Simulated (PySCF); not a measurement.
# [CHO2]− (formate(1-)): FCI/STO-3G

What is the vertical singlet–triplet gap of [CHO2]− (formate(1-)) at FCI/STO-3G? Input form: a Python script.

The results are computed with PySCF 2.14.0.

5 further runs of the same task are left out: 5 set aside as unsound or not needed.

### Step 1. Starting point

The species is [CHO2]− (4 atoms), meant as a singlet with charge -1. As SMILES, `O=C[O-]`. The coordinates come from a GFN2-xTB relaxation.

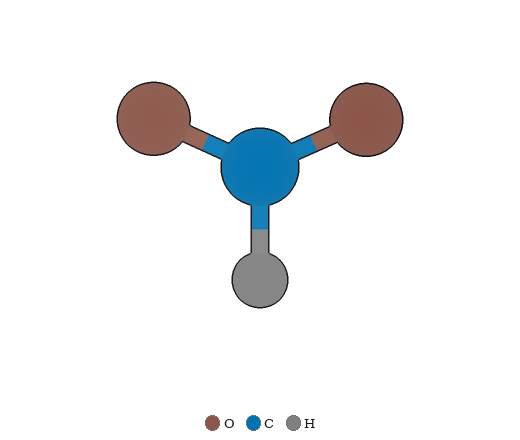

The structure, seen from a chosen angle (oxygen brown, carbon blue, hydrogen grey).

### Step 2. A single-point energy at FCI/STO-3G

The input, run.py:

```python
# formate(1-)
from pyscf import gto, scf, mcscf
from pyscf import fci

system = gto.Mole()
system.atom = '''
O       -1.175990       0.014290       0.420220
C       -0.016140      -0.039450       0.015480
O        0.782030      -0.972240      -0.052910
H        0.410090       0.997400      -0.382790
'''
system.basis = 'sto-3g'
system.charge = -1
system.verbose = 3
system.spin = 0
system.max_memory = 1860
system.build()

hf = scf.RHF(system)
hf.conv_tol = 1e-10
hf.kernel()
if not hf.converged:
    hf = hf.newton().run(hf.mo_coeff, hf.mo_occ)

cas = mcscf.CASCI(hf, hf.mo_coeff.shape[-1] - 3, (system.nelec[0] - 3, system.nelec[1] - 3))  # full CI above the frozen core
cas.fcisolver = fci.direct_spin0.FCI(system)  # even spin states alone
cas.kernel()
print('<S^2> = %.4f' % cas.fcisolver.spin_square(cas.ci, cas.ncas, cas.nelecas)[0])
e_tot = cas.e_tot
print(f'total energy: {e_tot:.8f} hartree')
```

Started as:

```console
$ OMP_NUM_THREADS=1 python run.py
```

Log:

```text
converged SCF energy = -185.451462857489
CASCI E = -185.624298898757  E(CI) = -70.7922397768906  S^2 = 0.0000000
<S^2> = 0.0000
total energy: -185.62429890 hartree
```

Run time: 10 s. Hardware: 1 thread of Arm Neoverse V1, shared host; peak memory 0.23 GiB.

### Step 3. The triplet

The input, input.py:

```python
from pyscf import gto, scf, mcscf

system = gto.M(
    atom='O -1.175990 0.014290 0.420220; C -0.016140 -0.039450 0.015480; O 0.782030 -0.972240 -0.052910; H 0.410090 0.997400 -0.382790',
    spin=2,
    max_memory=1860,
    verbose=3,
    basis='sto-3g',
    charge=-1,
)

mf = scf.ROHF(system)
mf.conv_tol = 1e-10
mf.kernel()
if not mf.converged:
    mf = mf.newton().run(mf.mo_coeff, mf.mo_occ)

cas = mcscf.CASCI(mf, mf.mo_coeff.shape[-1] - 3, (system.nelec[0] - 3, system.nelec[1] - 3))  # full CI above the frozen core
cas.fix_spin_(ss=2.0)
cas.kernel()
energy = cas.e_tot
print('E = %.10f Eh' % energy)
```

Started as:

```console
$ OMP_NUM_THREADS=1 python input.py
```

Log:

```text
converged SCF energy = -185.234645182336
CASCI E = -185.433118279076  E(CI) = -70.6014450096030  S^2 = 2.0000000
E = -185.4331182791 Eh
```

Wall time 11 s (1 thread of Arm Neoverse V1, shared host); peak memory 0.2 GiB.

### Step 4. Summary of results

At FCI/STO-3G, 3 core orbitals frozen:

| quantity | value |
| --- | --- |
| singlet: total energy | -185.62430 Eh |
| singlet: HOMO energy (Hartree–Fock orbitals) | 2.13 eV |
| singlet: LUMO energy (Hartree–Fock orbitals) | 18.99 eV |
| singlet: HOMO–LUMO gap (to an unbound level, set by the basis) | 16.85 eV |
| singlet: correlation energy (3 core orbitals frozen) | -172.8 mEh |
| triplet: total energy | -185.43312 Eh |
| triplet: correlation energy (3 core orbitals frozen) | -198.5 mEh |
| vertical energy of the triplet above the singlet | 5.202 eV |

**Reading.** At this shape the triplet lies 5.20 eV (120 kcal/mol) above the singlet. For an anion a state so high probably lies above electron detachment. In a minimal basis such a difference can be off by several eV, whatever the method. Mulliken charges (singlet) of the mean-field density run from -0.52 on O1 to +0.20 on C2. The HOMO (singlet) lies at positive energy, 2.13 eV: the electron is unbound at this level or held by a compact basis; values depend on the basis. Mulliken charges (triplet) of the mean-field density run from -0.46 on O1 to -0.04 on C2. The HOMO (triplet) lies at positive energy, 14.26 eV: the electron is unbound at this level or held by a compact basis; values depend on the basis.
